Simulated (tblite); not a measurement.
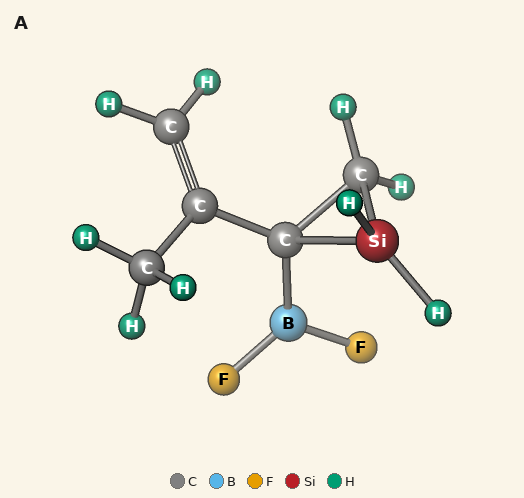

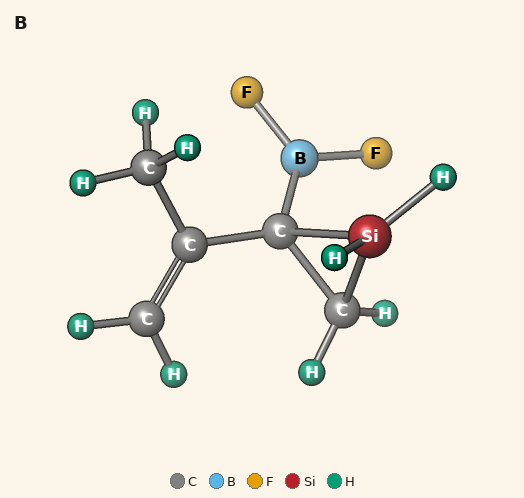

Atoms fade into the background with distance from the viewer. The geometry was computed by an optimisation with GFN2-xTB. A GFN2-xTB frequency run at this geometry shows a minimum.

> Are A and B the same structure? If not, how do they differ?

No. They are enantiomers, mirror images that no rotation superimposes: A is C=C(C)[C@@]1(B(F)F)C[SiH2]1 (S), B is C=C(C)[C@]1(B(F)F)C[SiH2]1 (R). Their energies are equal.

Timing: the GFN2-xTB harmonic vibrations run behind this (18 atoms in its input) took 1.3 s of wall time on one thread of Arm Neoverse N1, with a peak memory of 0.18 GiB. The host was shared with other jobs.
